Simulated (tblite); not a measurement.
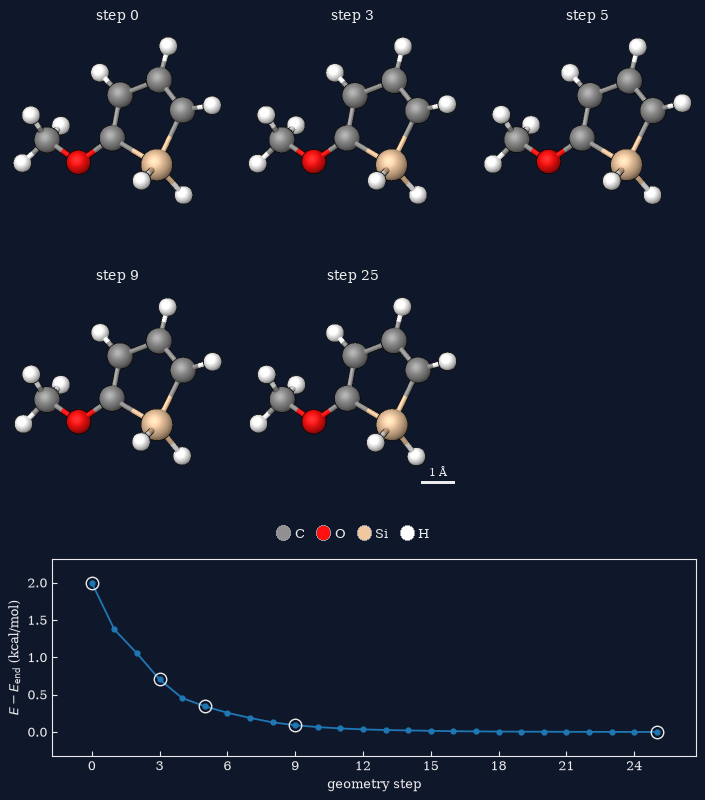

Frames of a relaxation of C$_{5}$H$_{8}$OSi, marked on the history of the run. Style: ball-and-stick. Shown at a tilt.

Computed with GFN2-xTB geometry optimisation, gas phase (tblite). 

> Describe the path.

The energy falls by 2.00 kcal/mol in 25 geometry steps. An H atom moves most after the best rigid fit: 0.12 Å. By element the largest moves are H 0.12 Å, C 0.03 Å, O 0.02 Å, Si 0.01 Å. Some distances before and after: C–O 1.380 → 1.352 Å, H–Si 1.488 → 1.463 Å, C–C 1.362 → 1.345 Å, C–H 1.074 → 1.080 Å. Among the angles between lasting bonds that change: Si–C–H 121.3° → 128.4°, C–C–H 127.1° → 122.1°, H–Si–H 116.3° → 112.2°. The run took 0.48 s on 1 thread of Intel(R) Xeon(R) Processor @ 2.50GHz, with other jobs on the host. From step 0 to 3: an H atom moves most (0.04 Å), energy −1.30 kcal/mol. From step 3 to 5: an H atom moves most (0.04 Å), energy −0.36 kcal/mol. From step 5 to 9: an H atom moves most (0.04 Å), energy −0.25 kcal/mol. From step 9 to 25: an H atom moves most (0.03 Å), energy −0.09 kcal/mol.

```json
{"step": "0", "E − E(0), kcal/mol": "0.00"}
{"step": "1", "E − E(0), kcal/mol": "-0.63"}
{"step": "2", "E − E(0), kcal/mol": "-0.95"}
{"step": "3", "E − E(0), kcal/mol": "-1.30"}
{"step": "4", "E − E(0), kcal/mol": "-1.55"}
{"step": "5", "E − E(0), kcal/mol": "-1.66"}
{"step": "6", "E − E(0), kcal/mol": "-1.74"}
{"step": "7", "E − E(0), kcal/mol": "-1.81"}
{"step": "8", "E − E(0), kcal/mol": "-1.87"}
{"step": "9", "E − E(0), kcal/mol": "-1.91"}
{"step": "10", "E − E(0), kcal/mol": "-1.94"}
{"step": "11", "E − E(0), kcal/mol": "-1.95"}
{"step": "12", "E − E(0), kcal/mol": "-1.97"}
{"step": "13", "E − E(0), kcal/mol": "-1.97"}
{"step": "14", "E − E(0), kcal/mol": "-1.98"}
{"step": "15", "E − E(0), kcal/mol": "-1.99"}
{"step": "16", "E − E(0), kcal/mol": "-1.99"}
{"step": "17", "E − E(0), kcal/mol": "-1.99"}
{"step": "18", "E − E(0), kcal/mol": "-2.00"}
{"step": "19", "E − E(0), kcal/mol": "-2.00"}
{"step": "20", "E − E(0), kcal/mol": "-2.00"}
{"step": "21", "E − E(0), kcal/mol": "-2.00"}
{"step": "22", "E − E(0), kcal/mol": "-2.00"}
{"step": "23", "E − E(0), kcal/mol": "-2.00"}
{"step": "24", "E − E(0), kcal/mol": "-2.00"}
{"step": "25", "E − E(0), kcal/mol": "-2.00"}
```
